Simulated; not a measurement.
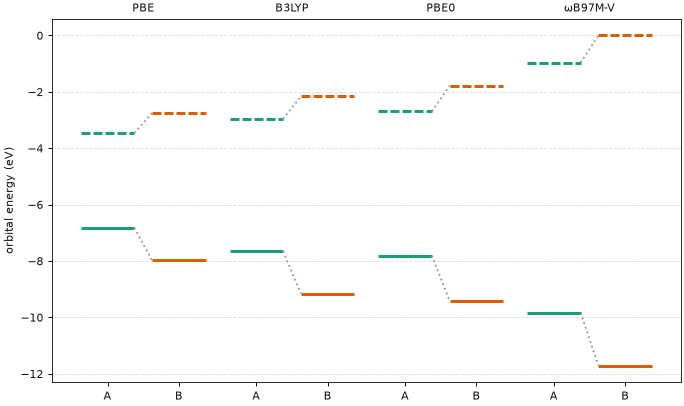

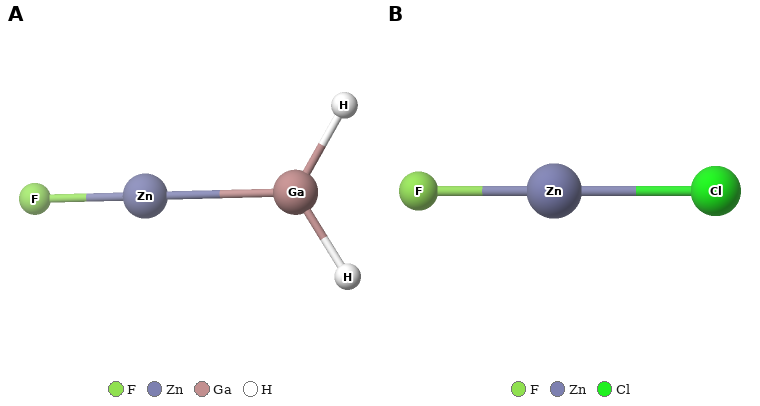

One change: A, ZnGaH₂F (SMILES [F][Zn][GaH2]), becomes B, ZnClF (SMILES [F][Zn][Cl]). GaH₂ on Zn is replaced by Cl. HOMO (solid) and LUMO (dashed) computed in def2-TZVPP at PBE0-D4/def2-TZVP geometries, both minima by their frequencies, gas phase. Empty levels above zero depend strongly on the basis.

**What does the change do to HOMO and LUMO?**

PBE: the HOMO falls by 1.16 eV, the LUMO rises by 0.72 eV, and the separation goes from 3.36 to 5.24 eV. B3LYP: the HOMO falls by 1.50 eV, the LUMO rises by 0.80 eV, and the separation goes from 4.70 to 6.99 eV. PBE0: the HOMO falls by 1.62 eV, the LUMO rises by 0.91 eV, and the separation goes from 5.11 to 7.64 eV. ωB97M-V: the HOMO falls by 1.88 eV, the LUMO rises by 0.97 eV, and the separation goes from 8.87 to 11.72 eV.

**Do the functionals agree on the effect?**

They agree on the direction for both levels; the HOMO shift lies between −1.88 and −1.16 eV and the LUMO shift between 0.72 and 0.97 eV, while the separations themselves differ by up to 6.5 eV between functionals.
